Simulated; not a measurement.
# Calculations on C2H5FN

**1. Relaxation**

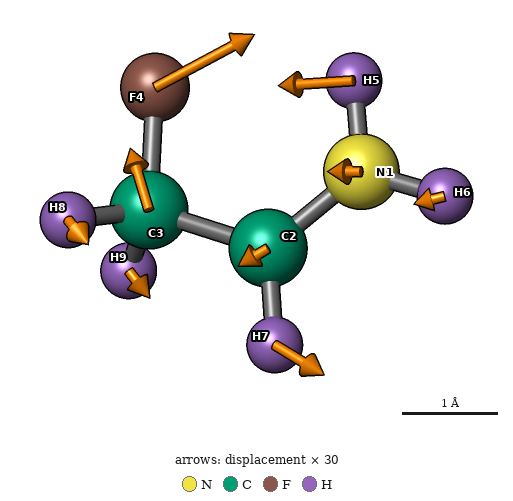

A relaxation of C2H5FN (charge +1). The starting structure is drawn; orange arrows show the displacements, 30 times their true length. The two geometries are superimposed by the best rigid fit.

The picture is a ball-and-stick view, seen at a tilt.

The run was meant to prepare an end point of a later path (torsion) calculation, from a guessed geometry; whether the relaxed structure still is that end point isn't judged here.

These are results of an electronic-structure code, RKS PBE0/def2-SVP, not measurements. Set-up: no spin polarisation; force threshold 0.015 eV/Å; at most 40 steps.

Atoms of which element are displaced furthest, and by how much?

Answer. Fluorine: up to 0.041 Å, against 0.030 Å for hydrogen.

What happened in the run?

Answer. The atom that moves furthest after the best rigid fit is F4 (0.041 Å). By element the largest moves are F 0.041 Å, H 0.030 Å, C 0.025 Å, N 0.014 Å. Among the contacts that change: C2–H7 1.087 → 1.098 Å, C2–C3 1.468 → 1.476 Å, C3–F4 1.356 → 1.350 Å, C3–H8 1.103 → 1.109 Å. Bond angles that change, for instance: F4–C3–H8 108.6° → 111.3°, C3–C2–H7 117.6° → 120.3°, C2–C3–H8 110.9° → 108.6°. After 4 accepted moves (5 points after the start) the energy has fallen by 2.93 kJ/mol. Largest force component: 0.7 eV/Å at the start, 0.0029 eV/Å at the end. The line search rejected the trial step at point 4 of the run, counted from 0. Cost: 16 s on 1 thread of Intel(R) Xeon(R) Processor @ 2.70GHz, with other jobs on the host, peak memory 0.16 GiB.

**2. Relaxation**

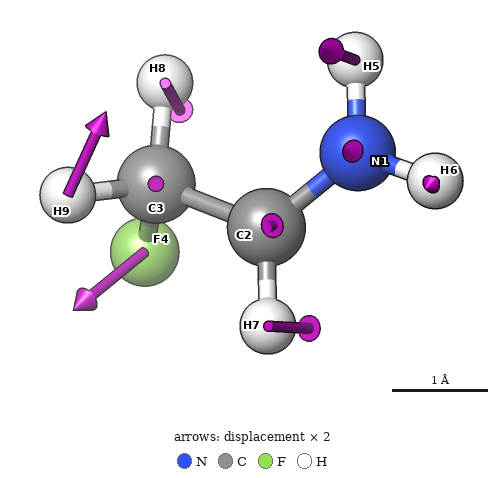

A relaxation of C2H5FN (charge +1). The starting structure is drawn; purple arrows show the displacements, 2 times their true length. The two geometries are superimposed by the best rigid fit.

The picture is a ball-and-stick view, seen at a tilt.

The run was meant to prepare an end point of a later path (torsion) calculation, from a guessed geometry; whether the relaxed structure still is that end point isn't judged here.

Theory: RKS PBE0/def2-SVP.

The input:
```yaml
crystal:
  periodic: [false, false, false]
  atoms:
    - { symbol: "N", position_ang: [-0.25348, 1.18411, -0.54526] }
    - { symbol: C, position_ang: [0.39119, 0.08858, -0.43641] }
    - { symbol: C, position_ang: [0.04246, -0.91863, 0.57327] }
    - { symbol: F, position_ang: [-0.28786, -2.09442, -0.01578] }
    - { symbol: H, position_ang: [-1.03817, 1.37777, 0.0848] }
    - { symbol: H, position_ang: [-0.03011, 1.89469, -1.23928] }
    - { symbol: H, position_ang: [1.22591, -0.13015, -1.09777] }
    - { symbol: H, position_ang: [-0.80933, -0.58187, 1.18765] }
    - { symbol: H, position_ang: [0.88831, -1.09514, 1.25893] }
total_charge: 1
basis:
  gaussian: { orbitals: def2-SVP }
hamiltonian:
  xc: pbe0
relax:
  f_tol: 0.015
  max_steps: 40
output:
  orbitals: {}
```

Run as
```bash
dft run input.yaml --threads 1 --pin off --max-ram 2048MiB --backend cpu --events-out ev --progress --plain --runs-dir out
```

> What happened in the run?

The atom that moves furthest after the best rigid fit is F4 (0.61 Å). Largest moves by element: F 0.61 Å, H 0.55 Å, C 0.18 Å, N 0.16 Å. Some distances before and after: C2–C3 1.468 → 1.486 Å, C2–H7 1.087 → 1.100 Å, C3–F4 1.356 → 1.343 Å, N1–C2 1.276 → 1.282 Å. Bond angles that change, for instance: C2–C3–H9 110.8° → 107.7°, N1–C2–C3 121.9° → 124.9°, C2–N1–H5 119.8° → 122.6°. Among other motions, groups turn about C2–C3 by about 50°. After 12 accepted moves (14 points after the start) the energy has fallen by 0.144 eV. Largest force component: 1.1 eV/Å at the start, 0.015 eV/Å at the end. The line search rejected the trial steps at points 5, 11 of the run, counted from 0. The run took 43 s on 1 thread of Intel(R) Xeon(R) Processor @ 2.70GHz, on a shared host, peak memory 0.16 GiB.

**3. Path**

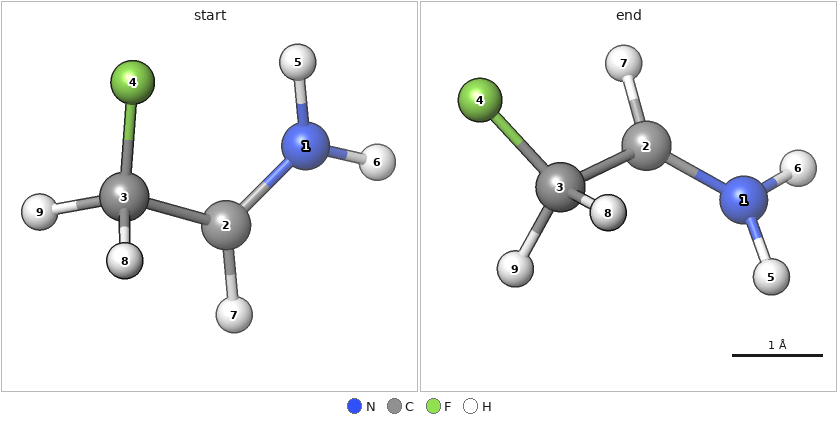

The two relaxed end points of a path for C2H5FN (charge +1). The picture is a ball-and-stick view, seen at a tilt.

These are results of RKS PBE0/def2-SVP, not measurements.

Set-up: 7 movable images; climbing image; force threshold 0.05 eV/Å; iteration limit 60.

Start:
```xyz
9

N    -0.2542    1.1728   -0.5379
C     0.3959    0.0767   -0.4339
C     0.0239   -0.9188    0.5906
F    -1.0277   -0.4697    1.3075
H    -1.0387    1.3521    0.0997
H    -0.0258    1.8855   -1.2335
H     1.2349   -0.1174   -1.1152
H     0.9040   -1.1050    1.2385
H    -0.2122   -1.8762    0.0841
```

End:
```xyz
9

N    -0.0751    1.2855   -0.4559
C     0.1099    0.0187   -0.5162
C    -0.0220   -0.9149    0.6320
F     0.0110   -2.1794    0.1804
H    -0.3585    1.7611    0.4055
H     0.0573    1.8808   -1.2768
H     0.4076   -0.4118   -1.4840
H    -0.9571   -0.7175    1.1922
H     0.8269   -0.7226    1.3228
```

Question: What barrier does the band find between them, and by what path?

Answer: The highest point, image 4, lies 45.3 kJ/mol above the start and 16.4 kJ/mol above the end; the end is at +29.0 kJ/mol relative to the start. The motion is a rotation about the C2–C3 bond by about 170°. No bond forms or breaks between the ends. Among the angles between lasting bonds that change up to the highest image: C2–C3–F4 109.9° → 105.0°, C2–N1–H5 119.2° → 121.8°. The band is converged. At the top, the vibrational analysis gives one imaginary mode (172i cm⁻¹), as a transition state must have.

Energies of the converged images:

```tsv
image	path (Å)	E (kJ/mol)
0	0.00	0.0
1	0.53	7.1
2	1.07	24.5
3	1.60	40.1
4	2.13	45.3
5	2.69	41.8
6	3.25	35.4
7	3.81	30.2
8	4.37	29.0
```

The geometry at the top of the path:

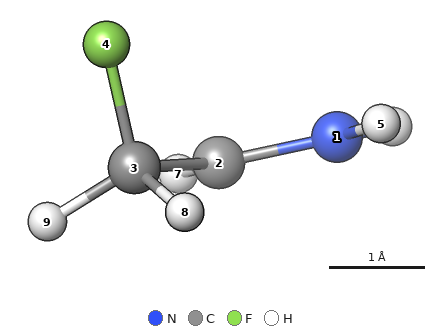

Cost: 2.9 min on 1 thread of Intel(R) Xeon(R) Processor @ 2.70GHz, with other jobs on the host, peak memory 0.16 GiB.
